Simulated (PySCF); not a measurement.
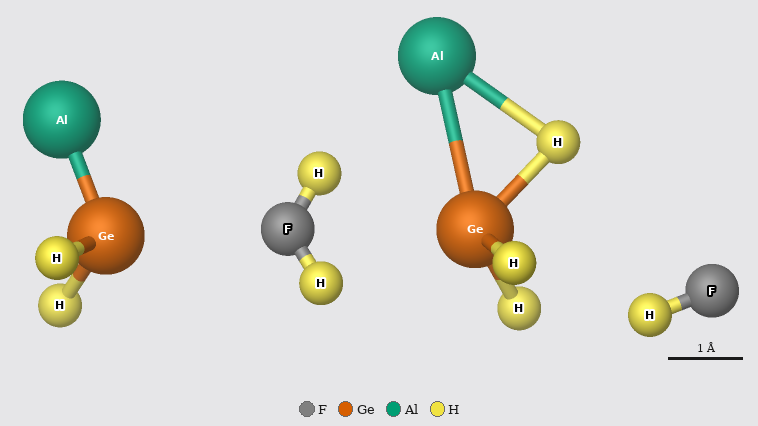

Two geometries of AlGeH$_{4}$F, drawn at one scale. One is the start of a relaxation, the other its converged end. A ball-and-stick model, seen at a tilt.

Theory: RKS PBE-D4/def2-SVP, density fitting (PySCF 2.14.0). 

**Which of the two is the end point?**

The right one is the relaxed one. Over 54 geometry steps the energy falls by 238.8 kcal/mol. The atom that moves furthest after the best rigid fit is an H atom (1.97 Å). Largest moves by element: H 1.97 Å, F 1.06 Å, Al 0.92 Å, Ge 0.16 Å. Near-neighbour distances that change, for instance: F–H 0.910 → 2.965 Å, Al–H 3.611 → 2.087 Å, Ge–H 3.057 → 1.676 Å, F–Ge 2.493 → 3.358 Å. New bonds form, among them: Ge–H (3.06 → 1.68 Å). Bonds break, among them: F–H (0.91 → 2.96 Å). Among the angles between lasting bonds that change: Al–Ge–H 104.4° → 127.0°, Al–Ge–H 104.5° → 122.9°, H–Ge–H 107.3° → 102.6°.

Limits of the set-up: the start holds two separate molecules, 2.5 Å apart at their closest, whose relative position is a soft coordinate.

Cost: the PySCF run behind this (7 atoms in its input) took 4.3 min of wall time on 2 threads of Intel Xeon Platinum 8581C. The host was shared with other jobs, which can slow a run.
